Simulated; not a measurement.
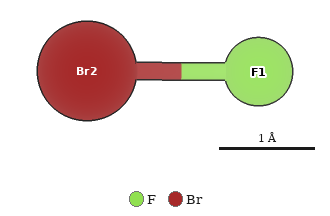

The input geometry (ball-and-stick view, seen on its broad side; atoms are numbered from 1 in the order of the input).

# Run report: BrF, frequency calculation

The run: frequency calculation of BrF (bromine fluoride). Method and program: CCSD(T)/cc-pVDZ, RHF.

The geometry was optimised with CCSD(T)/cc-pVDZ. Figures and captions count atoms from 1; the log counts them from 0 in places.

The input
```yaml
crystal:
  periodic: [false, false, false]
  atoms:
    - {symbol: F, position_ang: [-0.000000, -0.000000, -0.008885]}
    - {symbol: Br, position_ang: [0.000000, 0.000000, 1.808825]}
basis:
  gaussian:
    orbitals: cc-pVDZ
correlation:
  method: ccsd_t
accuracy: high
scf:
  omitted_lower_state_checks: [cluster_reference]
phonons:
  temperatures:
    t_min: 298.15
    t_max: 298.15
    t_step: 1
```

Hardware: 1 thread of Arm Neoverse V2, 24 GiB of memory available, shared host.

Command:
```bash
dft run in.yaml --threads 1 --pin off --max-ram 3480MiB --events-out events.jsonl --progress --plain --runs-dir runs
```

What the program printed
```
Functional definition: HF
  name "HF"
  exchange = exact_x
  correlation = 0
these checks for a lower state are left out or cut short: cluster_reference
748 factors; integrals over basis functions are off by at most 3.1e-9 eV
mean field evaluation 1: about -72701.0733 eV, gradient 1.9e1 eV
mean field evaluation 2: about -72701.1897 eV, gradient 1.9e1 eV
mean field evaluation 4: about -72701.8860 eV, gradient 1.8e0 eV
mean field evaluation 8: about -72701.8965 eV, gradient 5.5e-5 eV
mean field evaluation 16: about -72701.8965 eV, gradient 1.9e-8 eV
mean field -72701.89648352 eV, -2671.7454166539 hartree, gradient 1.9e-8 eV, S^2 0.000000; 0 other end points of the search recorded, 0 dependent functions left out
10 core orbitals not correlated: weight in the atoms' cores, before any rotation towards them, 1.000 or more for the frozen orbitals, at most 0.000 for the correlated occupied ones
reference -72701.89648352 eV, -2671.7454166539 hartree; 12, 12 occupied and 19, 19 virtual orbitals, 748 factors
second order -8.75747416 eV of doubles, -0.00000000 eV of singles
cycle   1  -8.82530825 eV  change   -6.8e-2 eV  update   7.1e-2
cycle   2  -9.04109033 eV  change   -2.2e-1 eV  update   2.4e-2
cycle   3  -9.10902434 eV  change   -6.8e-2 eV  update   1.2e-2
cycle   4  -9.10208755 eV  change    6.9e-3 eV  update   2.8e-3
cycle   5  -9.10321634 eV  change   -1.1e-3 eV  update   1.2e-3
cycle   6  -9.10318040 eV  change    3.6e-5 eV  update   3.4e-4
cycle   7  -9.10296002 eV  change    2.2e-4 eV  update   1.3e-4
cycle   8  -9.10300651 eV  change   -4.6e-5 eV  update   5.3e-5
cycle   9  -9.10301880 eV  change   -1.2e-5 eV  update   1.9e-5
cycle  10  -9.10301429 eV  change    4.5e-6 eV  update   5.4e-6
cycle  11  -9.10301999 eV  change   -5.7e-6 eV  update   1.5e-6
cycle  12  -9.10301967 eV  change    3.2e-7 eV  update   4.1e-7
cycle  13  -9.10301935 eV  change    3.2e-7 eV  update   1.5e-7
cycle  14  -9.10301926 eV  change    8.9e-8 eV  update   4.5e-8
cycle  15  -9.10301928 eV  change   -1.8e-8 eV  update   1.8e-8
cycle  16  -9.10301795 eV  change    1.3e-6 eV  update   1.2e-7
cycle  17  -9.10301794 eV  change    5.0e-9 eV  update   4.2e-8
cycle  18  -9.10301786 eV  change    7.6e-8 eV  update   1.3e-8
cycle  19  -9.10301786 eV  change    9.2e-9 eV  update   3.6e-9
cycle  20  -9.10301786 eV  change   -1.3e-9 eV  update   1.6e-9
perturbative correction -0.19061603 eV, -0.0070050101 hartree
the calculation of the forces begins
these checks for a lower state are left out or cut short: starts, cluster_reference, orbital_swaps, neighbouring_geometries, increment
748 factors; integrals over basis functions are off by at most 3.1e-9 eV
mean field -72701.89648065 eV, -2671.7454165487 hartree, gradient 6.4e-8 eV, S^2 0.000000; 0 other end points of the search recorded, 0 dependent functions left out
[... from here on the field's lines of each further geometry are left out, up to the last ...]
10 core orbitals not correlated: weight in the atoms' cores, before any rotation towards them, 1.000 or more for the frozen orbitals, at most 0.000 for the correlated occupied ones
reference -72701.89224562 eV, -2671.7452609139 hartree; 12, 12 occupied and 19, 19 virtual orbitals, 748 factors
second order -8.76080178 eV of doubles, -0.00000000 eV of singles
cycle   1  -8.82795439 eV  change   -6.7e-2 eV  update   7.1e-2
cycle   2  -9.04426052 eV  change   -2.2e-1 eV  update   2.4e-2
cycle   3  -9.11263342 eV  change   -6.8e-2 eV  update   1.2e-2
cycle   4  -9.10563856 eV  change    7.0e-3 eV  update   2.8e-3
cycle   5  -9.10678556 eV  change   -1.1e-3 eV  update   1.2e-3
cycle   6  -9.10674884 eV  change    3.7e-5 eV  update   3.4e-4
cycle   7  -9.10652607 eV  change    2.2e-4 eV  update   1.3e-4
cycle   8  -9.10657333 eV  change   -4.7e-5 eV  update   5.4e-5
cycle   9  -9.10658523 eV  change   -1.2e-5 eV  update   1.9e-5
cycle  10  -9.10658135 eV  change    3.9e-6 eV  update   5.5e-6
cycle  11  -9.10658697 eV  change   -5.6e-6 eV  update   1.5e-6
cycle  12  -9.10658673 eV  change    2.4e-7 eV  update   4.1e-7
cycle  13  -9.10658668 eV  change    5.0e-8 eV  update   1.5e-7
cycle  14  -9.10658654 eV  change    1.4e-7 eV  update   4.2e-8
cycle  15  -9.10658645 eV  change    9.2e-8 eV  update   2.5e-8
cycle  16  -9.10658532 eV  change    1.1e-6 eV  update   1.1e-7
cycle  17  -9.10658522 eV  change    1.0e-7 eV  update   3.5e-8
cycle  18  -9.10658518 eV  change    3.7e-8 eV  update   9.0e-9
cycle  19  -9.10658517 eV  change    8.9e-9 eV  update   2.8e-9
cycle  20  -9.10658517 eV  change    1.3e-9 eV  update  8.6e-10
perturbative correction -0.19121450 eV, -0.0070270032 hartree
the calculation of the forces begins
these checks for a lower state are left out or cut short: starts, cluster_reference, orbital_swaps, neighbouring_geometries, increment
748 factors; integrals over basis functions are off by at most 3.1e-9 eV
mean field -72701.90057591 eV, -2671.7455670464 hartree, gradient 6.4e-8 eV, S^2 0.000000; 0 other end points of the search recorded, 0 dependent functions left out
10 core orbitals not correlated: weight in the atoms' cores, before any rotation towards them, 1.000 or more for the frozen orbitals, at most 0.000 for the correlated occupied ones
reference -72701.90057591 eV, -2671.7455670464 hartree; 12, 12 occupied and 19, 19 virtual orbitals, 748 factors
second order -8.75414874 eV of doubles, -0.00000000 eV of singles
cycle   1  -8.82266275 eV  change   -6.9e-2 eV  update   7.1e-2
cycle   2  -9.03792295 eV  change   -2.2e-1 eV  update   2.4e-2
cycle   3  -9.10542136 eV  change   -6.7e-2 eV  update   1.2e-2
cycle   4  -9.09854029 eV  change    6.9e-3 eV  update   2.8e-3
cycle   5  -9.09965209 eV  change   -1.1e-3 eV  update   1.2e-3
cycle   6  -9.09961615 eV  change    3.6e-5 eV  update   3.4e-4
cycle   7  -9.09939968 eV  change    2.2e-4 eV  update   1.2e-4
cycle   8  -9.09944439 eV  change   -4.5e-5 eV  update   5.2e-5
cycle   9  -9.09945611 eV  change   -1.2e-5 eV  update   1.8e-5
cycle  10  -9.09945232 eV  change    3.8e-6 eV  update   5.3e-6
cycle  11  -9.09945810 eV  change   -5.8e-6 eV  update   1.5e-6
cycle  12  -9.09945756 eV  change    5.4e-7 eV  update   3.9e-7
cycle  13  -9.09945765 eV  change   -8.2e-8 eV  update   1.5e-7
cycle  14  -9.09945762 eV  change    2.2e-8 eV  update   4.1e-8
cycle  15  -9.09945757 eV  change    5.5e-8 eV  update   2.0e-8
cycle  16  -9.09945595 eV  change    1.6e-6 eV  update   1.4e-7
cycle  17  -9.09945592 eV  change    3.4e-8 eV  update   4.0e-8
cycle  18  -9.09945584 eV  change    8.2e-8 eV  update   1.4e-8
cycle  19  -9.09945582 eV  change    1.5e-8 eV  update   4.0e-9
cycle  20  -9.09945582 eV  change    2.7e-9 eV  update   1.2e-9
cycle  21  -9.09945582 eV  change   8.9e-10 eV  update  4.1e-10
perturbative correction -0.19002094 eV, -0.0069831407 hartree
the calculation of the forces begins
Total energy: -72711.19011741 eV, -2672.0869514000 hartree
Atom 0 at    -0.000000    -0.000000    -0.008885 Å, force    -0.000000     0.000000     0.001607 eV/Å
Atom 1 at     0.000000     0.000000     1.808825 Å, force     0.000000    -0.000000    -0.001607 eV/Å
Dipole moment:    -0.000000     0.000000     0.342150 e Å
Vibrations: 622.88 cm⁻¹, zero-point energy 0.038614 eV
Checks for a lower state left out: cluster_reference
```

Summary

- outcome: converged
- total energy: −2672.086951 hartree
- SCF energy: −2671.745417 hartree
- MP2 energy: −2672.067248 hartree
- CCSD energy: −2672.079946 hartree
- correlation energy: −0.341535 hartree
- (T) correction: −0.007005 hartree
- basis functions: 41
- largest force: 0.002 eV/Å
- T1 diagnostic: 0.010
- SCF solution under orbital rotations: stable
- zero-point energy: 0.001419 hartree
- wavenumbers, lowest and highest: 623 cm⁻¹
- wall time: 36 s
- peak memory: 0.14 GiB
